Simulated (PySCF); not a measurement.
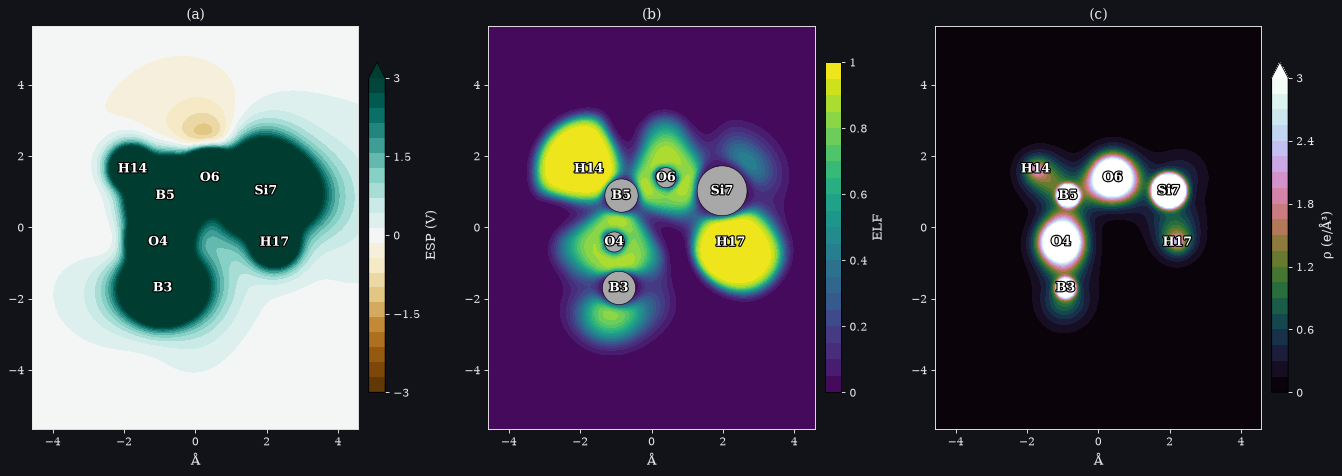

Figure. CH$_{10}$B$_{2}$O$_{2}$Si$_{2}$. (a) electrostatic potential; (b) ELF; (c) total electron density on the plane of atoms O6, Si7 and H17. Grey discs cover the atomic cores in the ELF map.

Geometry: GFN2-xTB.

Theory: PBE0/pcSseg-1, SCF density, gas phase, non-relativistic in PySCF 2.14.0.

The calculation's input:

```
{"job": {"kind": "nmr", "xc": "PBE0", "basis": "pcSseg-1"}, "charge": 0, "multiplicity": 1}
C     -2.129548     0.852925     0.391718
Si    -1.684877    -0.882921     1.044773
B     -0.350807    -1.736676    -0.146774
O      0.286732    -0.992941    -1.013742
B      0.960005    -0.004112    -1.563216
O      1.919442     0.637726    -0.873046
Si     2.628207     0.797163     0.571043
H     -2.747132     0.788943    -0.500737
H     -2.673213     1.442509     1.123176
H     -1.229938     1.402790     0.122889
H     -1.186340    -0.693838     2.424974
H     -2.957833    -1.608736     1.228055
H     -0.067840    -2.888353    -0.119916
H      0.739504     0.323542    -2.674064
H      4.043788     0.543922     0.308398
H      2.340465     2.175508     0.965632
H      2.102388    -0.145422     1.566506
```

Launched as:

```sh
OMP_NUM_THREADS=1 python probes_run.py task.json out
```

What do the fields say about this system?

Answer. The plane passes through B, O, Si and H nuclei.
B–O (1.31 Å): ρ is about 2.3 e/Å³ halfway; the ELF peaks at about 0.90 between the atoms: a short, strongly polar bond.
Si–O (1.62 Å): ρ at the midpoint is about 1.2 e/Å³; the ELF peaks at about 0.85 between the atoms; a short, strongly polar bond.
B–H (1.18 Å): ρ is about 1.3 e/Å³ halfway; the ELF climbs to about 1 towards the hydrogen, as it does in any bond to H (a covalent bond by its length).
Si–H (1.47 Å): ρ at the midpoint is about 0.82 e/Å³; the ELF climbs to about 1 towards the hydrogen.
The ELF also peaks beside O6, away from the bonds: lone-pair regions.
Outside the dense part of the molecule the potential is most negative (−1.1 V) near O6.

The PBE0/pcSseg-1 NMR shielding run behind this (17 atoms in its input) took 72 s of wall time on one thread of Arm Neoverse N1, with a peak memory of 0.83 GiB. The host was shared, so the time is rough.
